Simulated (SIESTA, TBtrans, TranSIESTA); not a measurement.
# Transport through Si chain with one Au atom in line, part 2 of 4

Aim: the current through Si chain with one Au atom in line as the bias grows, with the potential solved under bias. The current runs along the third cell vector; the first and last atoms are layers of the leads.

SIESTA 5.4.2, TranSIESTA 5.4.2 and TBtrans 5.4.2; PBEsol, numerical atomic orbitals (DZP), PseudoDojo norm-conserving files converted to PSML; Green functions with half-infinite leads (the session's first sound run).

So far. Step 2 (Bulk run of the lead): SIESTA lists orbital radii in bohr. The longest on the lead's atoms, 6.82 bohr, is 3.61 Å, so two such orbitals overlap up to 7.21 Å; the nearest atoms of layers two apart are 11.00 Å apart. The projectors of the pseudopotentials let the Hamiltonian reach a little farther than the overlap. Step 3 (The junction at zero bias, case first run): The open region is not held to a fixed charge; it ends 0.0087 electron under neutrality, which is small.

## 4. Transmission at zero bias, case first run

This step: PBEsol, numerical atomic orbitals (DZP), PseudoDojo norm-conserving files converted to PSML; open system by non-equilibrium Green functions (TBtrans 5.4.2).

T(E) comes from the Green function of the saved Hamiltonian with both leads attached, energy by energy.

TBT.fdf reads:

```
TS.Voltage 0 eV
%block TBT.k
  1 0 0 0.0
  0 1 0 0.0
  0 0 1 0.0
%endblock TBT.k
%block TBT.Contour.line
  from -2.0125 eV to 2.0125 eV
  delta 0.025 eV
  method mid-rule
%endblock TBT.Contour.line
TBT.T.Bulk true
TBT.DOS.Gf true
TBT.T.Eig 3
TBT.Elecs.Eta 0.0001 eV
TBT.DOS.A true
TBT.Current.Orb true
%include DEV.fdf
```

Command:

```bash
> OMP_NUM_THREADS=1 mpirun -n 2 tbtrans TBT.fdf > main.tbt0.out
```

The log of the run:

```text
[set-up: chosen lines alone; mixer, timer, moment and ruler lines and repeats of a warning are left out throughout]
                           *  WELCOME TO TBtrans  *
reinit: Reading from file TBT.fdf
reinit: System Label: DEV
tbt: Number of transport k-points = 1
tbt: Electronic temperature (reference)             =  300.0000 K
tbt: No applied bias
tbt:           >> Electrodes <<
tbt: >> Left
tbt:   Chemical shift                               =    0.000000 eV
tbt:   Electronic temperature                       =  300.000000 K
tbt:   Electrode self-energy imaginary Eta          =  0.1000E-03 eV
tbt: >> Right
tbt:   Chemical shift                               =    0.000000 eV
tbt:   Electronic temperature                       =  300.000000 K
tbt:   Electrode self-energy imaginary Eta          =  0.1000E-03 eV
ts:              >> TBtrans contour <<
 Left principal cell is perfect!
 Right principal cell is perfect!
Region (5): [A]-device
  [ 5 -- 9 ]
  [ 1 -- 4 ]
  [ 5 -- 7 ]
  [ 10 -- 13 ]
  [ 7 -- 9 ]
Region (2): [TRI] device region
tbt: [memory] sum of electrode and sparse: 721.723 kB
tbt: Estimated file size of DEV.TBT.nc: 2.794 MB
[...]
Currents (ensure entire Fermi function window):
Left -> Right, V [V] / I [A]:  0.00000     V /  0.00000     A
Left -> Right, V [V] / P [W]:  0.00000     V /  0.00000     W
```

The job ended after 3 s (2 MPI ranks of Arm Neoverse N1, shared host; peak memory 0.18 GiB).

This step gave:

* transmission at the Fermi level: 1.283
* open channels of the lead: 2.999
* conductance: 1.282 G₀
* thermopower: -2.908 μV/K

One spin; set to 0 where a lead has no channel. Table of transmission by energy, zero at the Fermi level:

```csv
energy (eV),transmission
-2.000,0
-1.800,0
-1.600,0
-1.400,0
-1.200,0.0960
-1.000,0.273
-0.800,0.535
-0.600,0.798
-0.400,1.01
-0.200,1.17
0.000,1.28
0.200,1.37
0.400,1.44
0.600,1.50
0.800,1.55
1.000,1.60
1.200,1.64
1.400,1.69
1.600,1.73
1.800,1.78
2.000,1.83
```

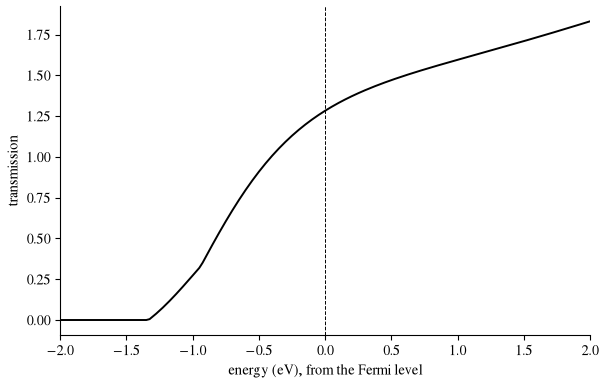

Transmission against energy.

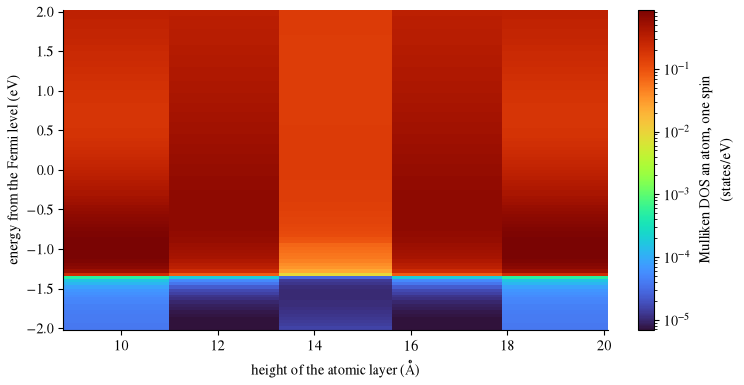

Mulliken DOS an atom, one spin over height of the atomic layer and energy from the Fermi level.

One spin. Table of open channels of the lead by energy, zero at the Fermi level:

```csv
energy (eV),open channels of the lead
-1.500,7.2e-9
-1.000,2.00
-0.500,3.00
0.000,3.00
0.500,3.00
1.000,3.00
1.500,3.00
2.000,3.00
```

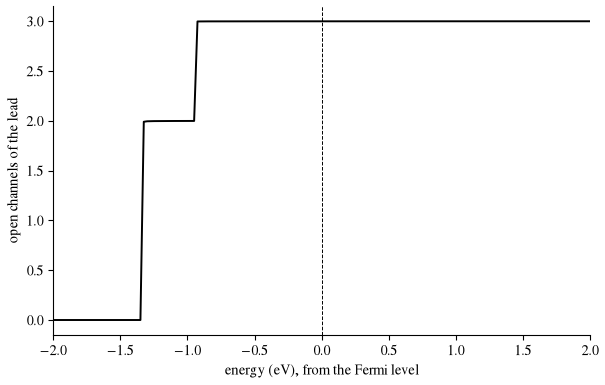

Open channels of the lead, plotted against energy.

One spin; device region. Density of states, device against energy, zero at the Fermi level; read off at these points:

```csv
energy (eV),"density of states, device (states/eV)"
-1.500,2.0e-4
-1.250,1.83
-1.000,2.87
-0.850,3.02
-0.750,2.98
-0.500,2.64
-0.250,2.25
0.000,1.93
0.250,1.69
0.500,1.53
0.750,1.43
1.000,1.38
1.250,1.37
1.500,1.37
1.750,1.38
2.000,1.40
```

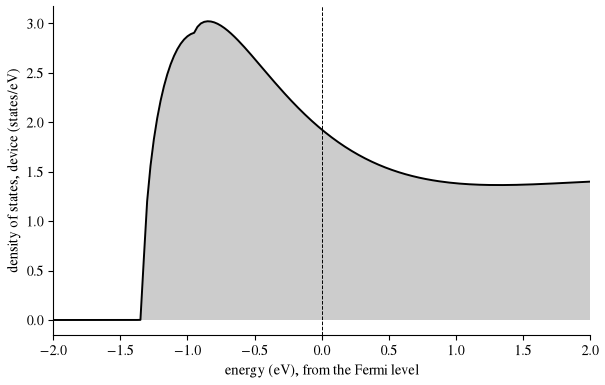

Density of states, device, plotted against energy.

Table of eigenchannel transmission by energy, zero at the Fermi level:

```csv
energy (eV),channel 1,channel 2,channel 3
-1.5000,4.5e-10,4.7e-11,4.7e-11
-1.2500,0.0286,0.0286,9.8e-10
-1.0000,0.136,0.136,1.1e-8
-0.7500,0.248,0.248,0.109
-0.5000,0.334,0.334,0.241
-0.2500,0.386,0.386,0.359
0.0000,0.461,0.411,0.411
0.2500,0.548,0.421,0.421
0.5000,0.622,0.425,0.425
0.7500,0.683,0.426,0.426
1.0000,0.735,0.430,0.430
1.2500,0.779,0.437,0.437
1.5000,0.816,0.447,0.447
1.7500,0.847,0.461,0.461
2.0000,0.873,0.479,0.479
```

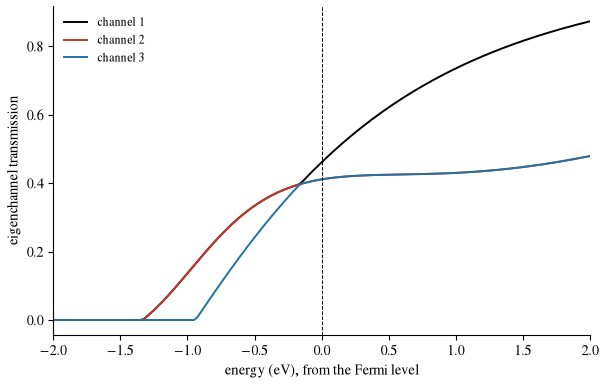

Eigenchannel transmission, plotted against energy.

The conductance is 1.28 G0. The largest eigenchannels at the Fermi level pass 0.46, 0.41 and 0.41. By hand: With G0 = 2e²/h = 77.48 µS, G = 1.28 × 77.48 µS = 99.3 µS, a resistance of 10.1 kΩ. Mott's formula S = −(π²k²T/3e) d ln T/dE has the factor 7.33 µV/K × eV at 300 K; T(−0.05 eV) = 1.257 and T(+0.05 eV) = 1.308 give a slope of 0.396 per eV and S ≈ -2.90 µV/K, against -2.91 from the full integral. The shot noise follows from the channels: F = ΣT(1 − T)/ΣT = 0.733 / 1.28 = 0.57.

## 5. The open system under bias, bias 0.1 V

This step: PBEsol, numerical atomic orbitals (DZP), PseudoDojo norm-conserving files converted to PSML; open system by non-equilibrium Green functions (TranSIESTA 5.4.2).

The lower lead's level is set to +0.05 eV and the upper one's to -0.05 eV. The run starts from the density of the voltage before, since a large jump in bias often fails to converge.

DEV.fdf reads:

```
SystemLabel DEV
NumberOfAtoms 13
NumberOfSpecies 2
%block ChemicalSpeciesLabel
  1 14 Si
  2 79 Au
%endblock ChemicalSpeciesLabel
LatticeConstant 1.0 Ang
%block LatticeVectors
  9.000000 0.000000 0.000000
  0.000000 9.000000 0.000000
  0.000000 0.000000 28.884800
%endblock LatticeVectors
AtomicCoordinatesFormat Ang
%block AtomicCoordinatesAndAtomicSpecies
  4.500000 4.500000 1.100000 1
  4.500000 4.500000 3.300000 1
  4.500000 4.500000 5.500000 1
  4.500000 4.500000 7.700000 1
  4.500000 4.500000 9.900000 1
  4.500000 4.500000 12.100000 1
  4.500000 4.500000 14.442400 2
  4.500000 4.500000 16.784800 1
  4.500000 4.500000 18.984800 1
  4.500000 4.500000 21.184800 1
  4.500000 4.500000 23.384800 1
  4.500000 4.500000 25.584800 1
  4.500000 4.500000 27.784800 1
%endblock AtomicCoordinatesAndAtomicSpecies
XC.Functional GGA
XC.Authors PBEsol
PAO.BasisSize DZP
PAO.EnergyShift 0.01 Ry
PAO.SplitNorm 0.15
Mesh.Cutoff 300 Ry
ElectronicTemperature 300 K
Spin non-polarized
MaxSCFIterations 120
SCF.MustConverge true
SCF.DM.Tolerance 0.002
SCF.H.Tolerance 0.03 eV
TS.SCF.DM.Tolerance 0.0001
TS.SCF.H.Tolerance 3.675e-04 Ry
SCF.Mixer.Method Pulay
SCF.Mixer.Weight 0.1
SCF.Mixer.History 4
WriteMullikenPop 1
%block kgrid.MonkhorstPack
  1 0 0 0.0
  0 1 0 0.0
  0 0 6 0.0
%endblock kgrid.MonkhorstPack
%block TS.Elecs
  Left
  Right
%endblock TS.Elecs
%block TS.Elec.Left
  HS ELEC.TSHS
  DM-init bulk
  chemical-potential Left
  semi-inf-direction -A3
  electrode-position 1
  bulk true
  Eta 0.0001 eV
  Out-of-core true
  tbt.Out-of-core false
%endblock TS.Elec.Left
%block TS.Elec.Right
  HS ELEC.TSHS
  DM-init bulk
  chemical-potential Right
  semi-inf-direction +A3
  electrode-position end -1
  bulk true
  Eta 0.0001 eV
  Out-of-core true
  tbt.Out-of-core false
%endblock TS.Elec.Right
%block TS.ChemPots
  Left
  Right
%endblock TS.ChemPots
%block TS.ChemPot.Left
  mu V/2
  contour.eq
    begin
      C-Left
      T-Left
    end
%endblock TS.ChemPot.Left
%block TS.Contour.C-Left
  part circle
  from -130.0 eV + V/2 to -10 kT + V/2
  points 40
  method g-legendre
%endblock TS.Contour.C-Left
%block TS.Contour.T-Left
  part tail
  from prev to inf
  points 10
  method g-fermi
%endblock TS.Contour.T-Left
%block TS.ChemPot.Right
  mu -V/2
  contour.eq
    begin
      C-Right
      T-Right
    end
%endblock TS.ChemPot.Right
%block TS.Contour.C-Right
  part circle
  from -130.0 eV - V/2 to -10 kT - V/2
  points 40
  method g-legendre
%endblock TS.Contour.C-Right
%block TS.Contour.T-Right
  part tail
  from prev to inf
  points 10
  method g-fermi
%endblock TS.Contour.T-Right
TS.Elecs.Neglect.Principal true
TS.Contours.Eq.Pole 2.5 eV
%block TS.Contours.nEq
  neq
%endblock TS.Contours.nEq
%block TS.Contour.nEq.neq
  part line
  from -|V|/2 - 5 kT to |V|/2 + 5 kT
  delta 0.02 eV
  method mid-rule
%endblock TS.Contour.nEq.neq
SaveElectrostaticPotential true
DM.UseSaveDM true
SolutionMethod transiesta
TS.Voltage 0.1 eV
TS.SCF.dQ.Converge false
TS.Contours.nEq.Eta 0.005 eV
```

Command:

```bash
> OMP_NUM_THREADS=1 mpirun -n 2 siesta DEV.fdf > main.scf0.1.out
```

The log of the run:

```text
[set-up: chosen lines alone; mixer, timer, moment and ruler lines and repeats of a warning are left out throughout]
                           *  WELCOME TO SIESTA  *
reinit: Reading from file DEV.fdf
reinit: System Label: DEV
Semicore shell(s) with  8 electrons included in the valence for Au
# WARNING: This information might be incomplete!
siesta: System type = chain
initatomlists: Number of atoms, orbitals, and projectors:     13   175   241
redata: Spin configuration                          = none
redata: Mesh Cutoff                                 =   300.0000 Ry
redata: Max. number of SCF Iter                     =      120
Total number of electrons:    67.000000
siesta: k-grid: Number of k-points = 4
ts: Voltage                                         =    0.1000 Volts
ts: Electronic temperature                          =  300.000000 K
ts: Solution method                                 =    BTD
ts:           >> Electrodes <<
ts: >> Left
ts:   Semi-infinite direction for electrode         = negative wrt. E3
ts:   Chemical shift                                =    0.050000 eV
ts:   Electronic temperature                        =  300.000000 K
ts:   Bulk H, S in electrode region                 =    T
ts: >> Right
ts:   Semi-infinite direction for electrode         = positive wrt. E3
ts:   Chemical shift                                =   -0.050000 eV
ts:   Electronic temperature                        =  300.000000 K
ts:   Bulk H, S in electrode region                 =    T
ts:            >> Residual contour <<
ts:    Number of poles                              =   16
ts:    Number of poles                              =   16
ts:          >> Equilibrium contour <<
ts:         >> non-Equilibrium contour <<
 Left principal cell is perfect!
 Right principal cell is perfect!
Attempting to read DM, EDM from TSDE file... Succeeded...
                     *  WELCOME TO TRANSIESTA  *
InitMesh: MESH = 96 x 96 x 320 = 2949120
InitMesh: Mesh cutoff (required, used) =   300.000   314.456 Ry
[...]
transiesta: Charge distribution, target =     67.00000
Total charge                  [Q]  :     66.99140
Device                        [D]  :     33.66917
Left                          [E1] :    14.64289
Left                 / device [C1] :     1.33967
Right                         [E2] :    14.64289
Right                / device [C2] :     1.33967
Other                         [O]  :      1.35711
Excess charge                [dQ]  : -8.60070E-03
ts-q:         D        E1        C1        E2        C2         dQ
ts-q:    33.665    14.643     1.347    14.643     1.330 -0.153E-01
[...]
iscf     Eharris(eV)        E_KS(eV)     FreeEng(eV)     dDmax    Ef(eV) dHmax(eV)
ts-scf:    1    -5803.786196    -5803.900032    -5803.900032  0.024841 -4.742309  0.548043
ts-q:    33.681    14.643     1.321    14.643     1.359  0.445E-02
ts-scf:    2    -5804.041558    -5804.032437    -5804.032437  0.044520 -4.742309  0.765408
ts-q:    33.668    14.643     1.338    14.643     1.341 -0.103E-01
ts-scf:    3    -5803.868019    -5803.973359    -5803.973359  0.025735 -4.742309  0.024268
ts-q:    33.672    14.643     1.337    14.643     1.342 -0.613E-02
ts-scf:    4    -5804.022618    -5803.997742    -5803.997742  0.001048 -4.742309  0.023629
ts-q:    33.669    14.643     1.337    14.643     1.342 -0.924E-02
ts-scf:    5    -5803.953152    -5803.975651    -5803.975651  0.000785 -4.742309  0.012550
ts-q:    33.669    14.643     1.336    14.643     1.343 -0.869E-02
ts-scf:    6    -5803.986432    -5803.981006    -5803.981006  0.001202 -4.742309  0.003174
ts-q:    33.669    14.643     1.336    14.643     1.343 -0.874E-02
ts-scf:    7    -5803.977466    -5803.979241    -5803.979241  0.000236 -4.742309  0.001735
ts-q:    33.669    14.643     1.336    14.643     1.343 -0.871E-02
ts-scf:    8    -5803.980144    -5803.979688    -5803.979688  0.000133 -4.742309  0.001349
ts-q:    33.669    14.643     1.336    14.643     1.343 -0.875E-02
ts-scf:    9    -5803.979352    -5803.979523    -5803.979523  0.000021 -4.742309  0.001139
SCF Convergence by DM+H criterion
max |DM_out - DM_in|         :     0.0000214183
max |H_out - H_in|      (eV) :     0.0011386194
     Q(TS) - Q(dev)          :    -0.0087478907
SCF cycle converged after 9 iterations
[...]
siesta: E_KS(eV) =            -5360.2626
[...]
Max    0.834779    constrained
[...]
Max    0.834779    constrained
[...]
transiesta: Charge distribution, target =     67.00000
Total charge                  [Q]  :     66.99125
Device                        [D]  :     33.66924
Left                          [E1] :    14.64289
Left                 / device [C1] :     1.33605
Right                         [E2] :    14.64289
Right                / device [C2] :     1.34307
Other                         [O]  :      1.35711
Excess charge                [dQ]  : -8.74789E-03
[...]
siesta: Final energy (eV):
siesta:  Band Struct. =   -1106.363620
siesta:       Kinetic =    1624.798303
siesta:       Hartree =    3956.999281
siesta:         Edftu =       0.000000
siesta:       Eso     =       0.000000
siesta:    Ext. field =       0.000000
siesta:         Exch. =   -1055.330462
siesta:         Corr. =    -100.416044
siesta:     Bulk bias =       0.000000
siesta:   Exch.-corr. =   -1155.746507
siesta:  Ion-electron =   -9651.640816
siesta:       Ion-ion =    -134.672881
siesta:       Ekinion =       0.000000
siesta: D3 dispersion =       0.000000
siesta:         Total =   -5360.262620
ts:         E-dN  =      -0.001094
ts:     Band Stru =    -841.088796
ts:       Kinetic =    1320.416350
ts:      Ion-elec =   -9790.975765
ts:         Total =   -5803.979523
siesta:         Fermi =      -4.742309
siesta: Atomic forces (eV/Ang):
siesta:      1    0.000000    0.000000   -0.059181
siesta:      2   -0.000000    0.000000    0.006160
siesta:      3   -0.000000    0.000000   -0.001265
siesta:      4   -0.000000    0.000000    0.415896
siesta:      5   -0.000000    0.000000    0.834779
siesta:      6   -0.000000    0.000000   -0.470954
siesta:      7    0.000000   -0.000000    0.007126
siesta:      8   -0.000000    0.000000    0.420983
siesta:      9   -0.000000   -0.000000   -0.829697
siesta:     10    0.000000    0.000000   -0.273884
siesta:     11   -0.000000    0.000000   -0.002125
siesta:     12    0.000000    0.000000   -0.000274
siesta:     13   -0.000000   -0.000000   -0.066547
siesta: ----------------------------------------
siesta:    Tot    0.000000    0.000000   -0.018983
[...]
WARNING: BASIS_ENTHALPY and BASIS_HARRIS_ENTHALPY files are deprecated. They will be removed in future releases.
[...]
Mulliken Atomic Populations:
Atom #   charge [q] valence [e]  Species
     1    -0.000000    4.000000  Si
     2     0.000000    4.000000  Si
     3    -0.000218    4.000218  Si
     4     0.010745    3.989255  Si
     5    -0.036038    4.036038  Si
     6    -0.061455    4.061455  Si
     7     0.176533   18.823467  Au
     8    -0.055353    4.055353  Si
     9    -0.032485    4.032485  Si
    10     0.007197    3.992803  Si
    11    -0.000178    4.000178  Si
    12     0.000000    4.000000  Si
    13     0.000000    4.000000  Si
--------------------
 Total     0.008748
[...]
dhscf: Vacuum level (max, mean) =    0.006511   -0.107403 eV
[...]
Job completed
Job completed
```

Elapsed: 35 s, on 2 MPI ranks; peak memory 0.79 GiB.

Numbers from this step:

- excess charge of the open region: -0.00875 e

The potential energy less that at 0 V, bias 0.1 V oscillates, so the rows of the table below give means over windows of 2.5 Å about each position, cut where the curve ends. Its maxima inside the range that stand out by 2 % of the span (Å: eV): 7.9: 0.0502, 11.6: 0.0417, 19.0: -0.0236, 23.4: -0.0432. Its minima: 5.4: 0.0429, 9.9: 0.0224, 17.2: -0.0425, 21.0: -0.0502.

Electrostatic, mean over the points within 1.5 Å of the atoms' projections. The potential energy less that at 0 V, bias 0.1 V by z; means over each step:

```csv
z (Å),"potential energy less that at 0 V, bias 0.1 V (eV)"
0.0,0.0490
2.5,0.0460
5.0,0.0433
7.5,0.0468
10.0,0.0293
12.5,0.0281
15.0,-0.00860
17.5,-0.0351
20.0,-0.0373
22.5,-0.0451
25.0,-0.0445
27.5,-0.0481
```

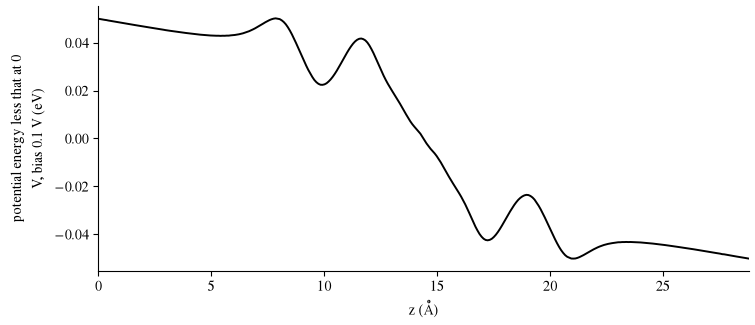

Potential energy less that at 0 V, bias 0.1 V, plotted against z.

The open region is not held to a fixed charge; it ends 0.0088 electron under neutrality, which is small. Over a third of the bias falls in the electrode layers or within 2 Å of them; a longer scattering region was not tried.

## 6. Transmission and current under bias, bias 0.1 V

This step: PBEsol, numerical atomic orbitals (DZP), PseudoDojo norm-conserving files converted to PSML; open system by non-equilibrium Green functions (TBtrans 5.4.2).

The transmission is formed anew from the Hamiltonian under bias, and the current is its integral weighted by the difference of the leads' Fermi functions.

Edit TBT.fdf of step 4 so:

```diff
@@ -1,2 +1,2 @@
-TS.Voltage 0 eV
+TS.Voltage 0.1 eV
 %block TBT.k
```

Command:

```bash
> OMP_NUM_THREADS=1 mpirun -n 2 tbtrans TBT.fdf > main.tbt0.1.out
```

The log of the run:

```text
[set-up: chosen lines alone; mixer, timer, moment and ruler lines and repeats of a warning are left out throughout]
                           *  WELCOME TO TBtrans  *
reinit: Reading from file TBT.fdf
reinit: System Label: DEV
tbt: Number of transport k-points = 1
tbt: Electronic temperature (reference)             =  300.0000 K
tbt: Voltage                                        =    0.1000 Volts
tbt:           >> Electrodes <<
tbt: >> Left
tbt:   Chemical shift                               =    0.050000 eV
tbt:   Electronic temperature                       =  300.000000 K
tbt:   Electrode self-energy imaginary Eta          =  0.1000E-03 eV
tbt: >> Right
tbt:   Chemical shift                               =   -0.050000 eV
tbt:   Electronic temperature                       =  300.000000 K
tbt:   Electrode self-energy imaginary Eta          =  0.1000E-03 eV
ts:              >> TBtrans contour <<
 Left principal cell is perfect!
 Right principal cell is perfect!
Region (5): [A]-device
  [ 5 -- 9 ]
  [ 1 -- 4 ]
  [ 5 -- 7 ]
  [ 10 -- 13 ]
  [ 7 -- 9 ]
Region (2): [TRI] device region
tbt: [memory] sum of electrode and sparse: 721.723 kB
tbt: Estimated file size of DEV.TBT.nc: 2.794 MB
[...]
Currents (ensure entire Fermi function window):
Left -> Right, V [V] / I [A]: 0.100000     V / 0.496231E-05 A
Left -> Right, V [V] / P [W]: 0.100000     V / -.242127E-06 W
```

Wall time 3 s (2 MPI ranks); peak memory 0.19 GiB.

This step gave:

* transmission at the Fermi level: 1.282
* current: 9.92e-6 A, both spins

One spin; bias 0.1 V; set to 0 where a lead has no channel. Table of transmission by energy, zero at the mean Fermi level:

```csv
energy (eV),transmission
-2.000,0
-1.800,0
-1.600,0
-1.400,0
-1.200,0.0917
-1.000,0.274
-0.800,0.532
-0.600,0.797
-0.400,1.01
-0.200,1.16
0.000,1.28
0.200,1.37
0.400,1.44
0.600,1.50
0.800,1.55
1.000,1.60
1.200,1.64
1.400,1.69
1.600,1.73
1.800,1.78
2.000,1.83
```

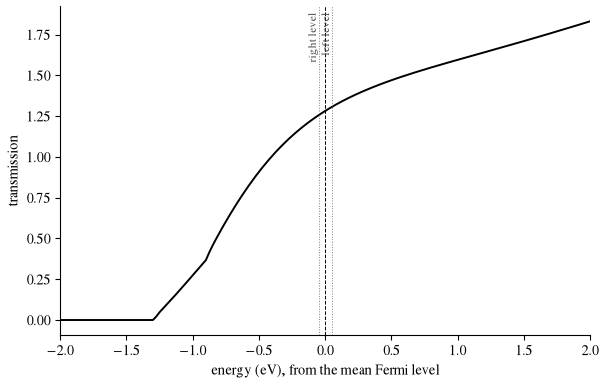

Transmission, plotted against energy.

The current is 9.92 μA for both spins, so I/V is 1.28 G0. TBtrans prints one spin, half of that. By hand: Landauer's sum over the window from -0.05 to 0.05 eV: T at five even points is 1.26, 1.27, 1.28, 1.29, 1.31, Simpson's rule gives a mean of 1.28, and I ≈ 77.48 µS × 1.28 × 0.1 V = 9.93 μA, with sharp Fermi edges.

[end of part 2 of 4]

[Logs are printed without paths, hosts, clocks, repeated set-up lines and the standing remarks that a program may print on its own settings, such as how far it seeks lower states.]

[Hosts, paths, dates, database ids (printed as entryN), source tags and the programs' standing remarks are cut or masked in the printed files.]

[The hand estimate by Mott's formula is printed only where it lies within 25 % of the full integral.]
